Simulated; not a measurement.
# FH3O2Si2 (SMILES O[Si]1(F)O[SiH2]1): what the fields show

```xyz
8

O    -1.8389    0.6607    0.5231
Si   -0.2831    0.2118    0.5913
F     0.1803    0.3664    2.1054
O     0.0507   -1.2613   -0.0737
Si    1.0482   -0.2711   -1.0643
H    -2.2255    1.0658    1.3020
H     2.4990   -0.5589   -0.9428
H     0.6615   -0.2706   -2.4967
```

Geometry: PBE0-D4/def2-TZVP.

All numbers below come from RKS PBE0-D4/def2-TZVPP.

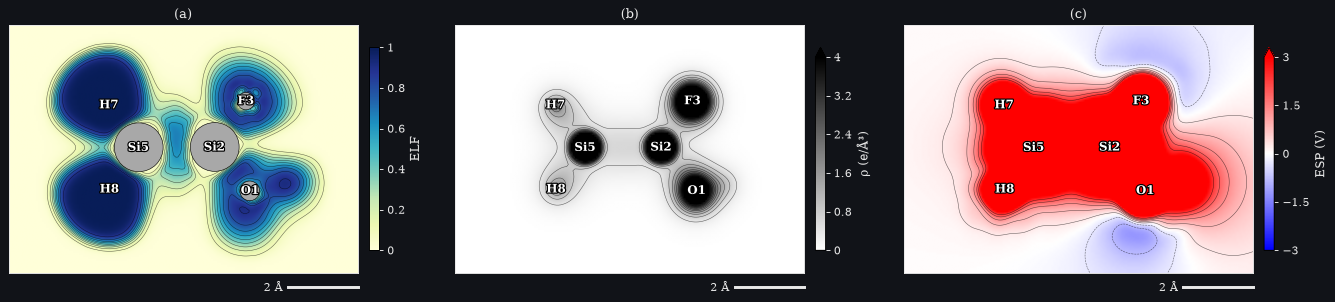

Figure 1. (a) ELF; (b) total electron density; (c) electrostatic potential on the plane of atoms F3, Si2 and Si5. Grey discs cover the atomic cores in the ELF map.

### Describe what can be read from this map.

Atoms in the plane: O, Si, F and H. Si–F (1.59 Å): the density is about 1.2 e/Å³ at the midpoint; the ELF peaks at about 0.85 in the valence shell of F, 0.6 Å from its nucleus, and is about 0.50 at the midpoint. Si–O (1.62 Å): ρ at the midpoint is about 1.3 e/Å³; the ELF peaks at about 0.90 between the atoms, as expected for a polar covalent bond. Si–Si (2.18 Å): ρ is about 0.62 e/Å³ halfway; the ELF peaks at about 0.60 between the atoms. Si–H (1.48 Å): ρ at the midpoint is about 0.82 e/Å³; the ELF climbs to about 1 towards the hydrogen, as it does in any bond to H. The ELF also peaks beside O1 and F3, away from the bonds: lone-pair regions. In this plane, outside the dense part of the molecule, the potential is most negative (−1.2 V) near O1.

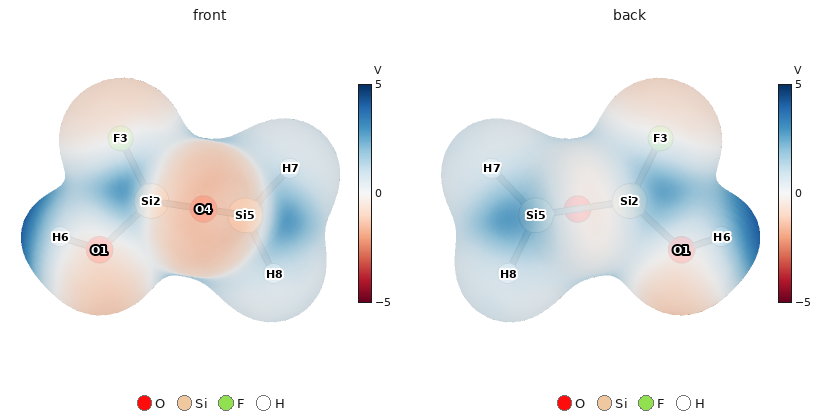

Figure 2. The electrostatic potential painted on the density surface at 0.004 e/bohr³, seen from the front and from behind; red is negative and blue positive.

### Where is the surface potential most negative and most positive?

The most negative region (about −1.5 V) lies over O4, the most positive (about +3.9 V) over H6. O4 is a likely acceptor of a hydrogen bond.

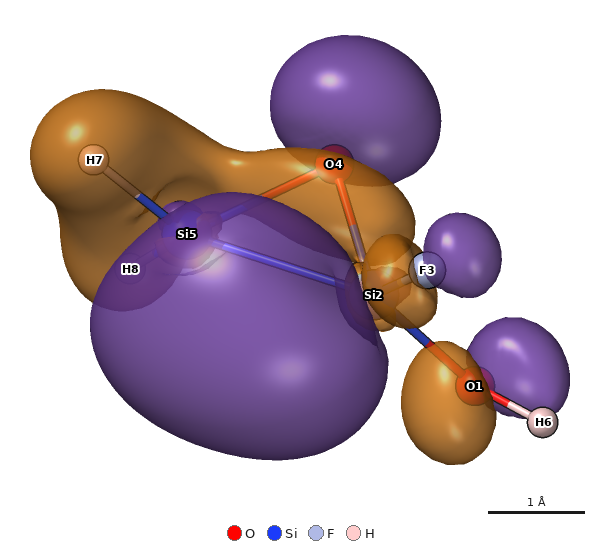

Figure 3. One frontier orbital at ±0.08 Å⁻³ᐟ² (orange and purple are the two phases), seen at an oblique angle.

### Which orbital is it: HOMO or LUMO?

The HOMO, at −7.21 eV. By Hirshfeld shares it lies mainly on Si5 (about 35 %), Si2 (about 30 %) and O4 (about 25 %).

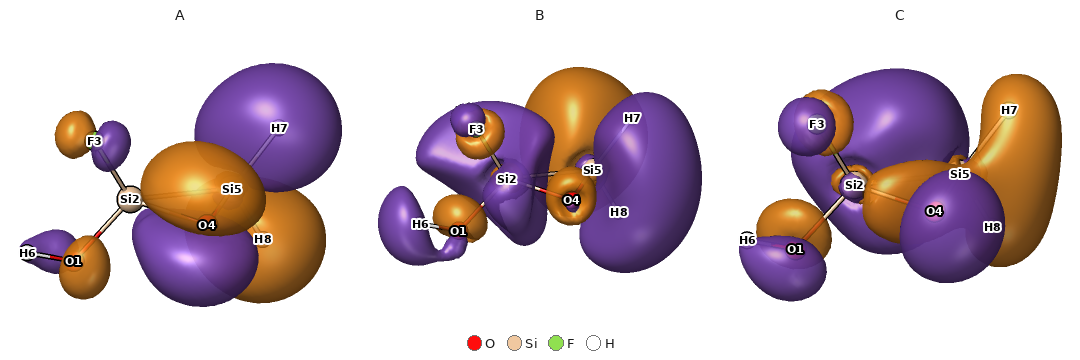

Figure 4. Three frontier orbitals at ±0.06 Å⁻³ᐟ² (orange and purple are the two phases), in no order.

### Which picture is the HOMO−1, the HOMO and the LUMO?

A is the HOMO−1 (−9.23 eV). Its weight (Hirshfeld) is mainly on O4 (about 40 %), Si5 (about 20 %), H8 (about 15 %) and H7 (about 15 %). C is the HOMO (−7.21 eV). It lies mainly on Si5 (about 35 %), Si2 (about 30 %) and O4 (about 25 %). B is the LUMO (−1.09 eV). Its weight (Hirshfeld) is mainly on Si5 (about 50 %) and Si2 (about 20 %).

### What is the HOMO–LUMO gap?

6.12 eV between the orbital energies.

The PBE0-D4/def2-TZVPP single point behind this (8 atoms in its input) needed 4 s of wall time on 2 threads of Arm Neoverse V1. Launch command: `dft run in.yaml --threads 2 --pin off --events-out ev --progress --plain --max-ram 4352MiB`. The host was shared, so the time is rough. The program was a development build.
